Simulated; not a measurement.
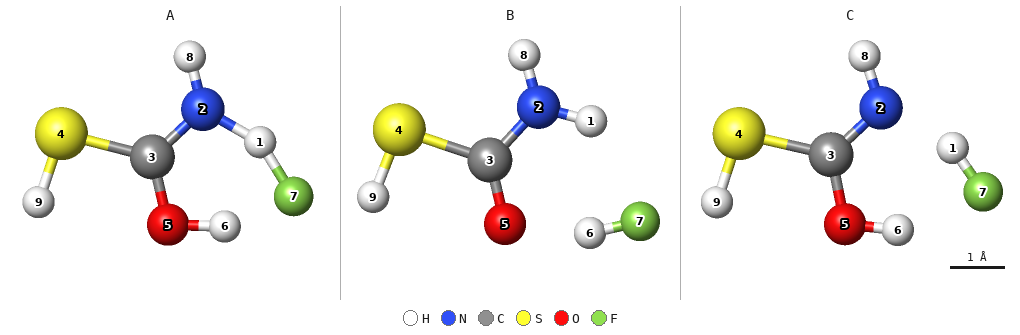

Three geometries of CH4FNOS: a saddle point and the two minima that it joins, in shuffled order. A ball-and-stick model, seen face on. Sticks join atoms that are closer than about 1.2 times the sum of their covalent radii (a little more with hydrogen).

Stationary points at PBE0-D4/def2-TZVP, single-point energies with CCSD(T)/CBS (def2-TZVPP where no basis is named). The energies are electronic, without zero-point or thermal terms, and both ends are the minima reached downhill from the saddle, with any fragments still in contact. CCSD(T)/CBS stands for a frozen-core estimate: MP2 correlation extrapolated from def2-TZVPP and def2-QZVPP, CCSD(T) minus MP2 from the smaller set.

### Identify the saddle point and describe the reaction.

Frame A is the saddle point. From B over the saddle to C, bonds form: H1–F7 (2.08 → 1.19 → 0.99 Å), O5–H6 (1.59 → 1.05 → 0.99 Å). Bonds break: H1–N2 (1.01 → 1.23 → 1.53 Å), H6–F7 (0.96 → 1.40 → 1.74 Å). The saddle has one imaginary mode, 846i cm⁻¹. With CCSD(T)/CBS the barrier is 70.2 kJ/mol from B and 18.9 kJ/mol from C, and C lies 51.3 kJ/mol above B.

Timing: 3 of the runs behind this (PBE0-D4/def2-TZVP vibrational analysis; inputs of 9 atoms) took 97 s to 1.7 min of wall time each, on 4 threads of Arm Neoverse V1. Launch command: `dft run in.yaml --threads 4 --pin off --events-out ev --progress --plain --max-ram 9574MiB`. The hosts were shared, and the program was a development build.
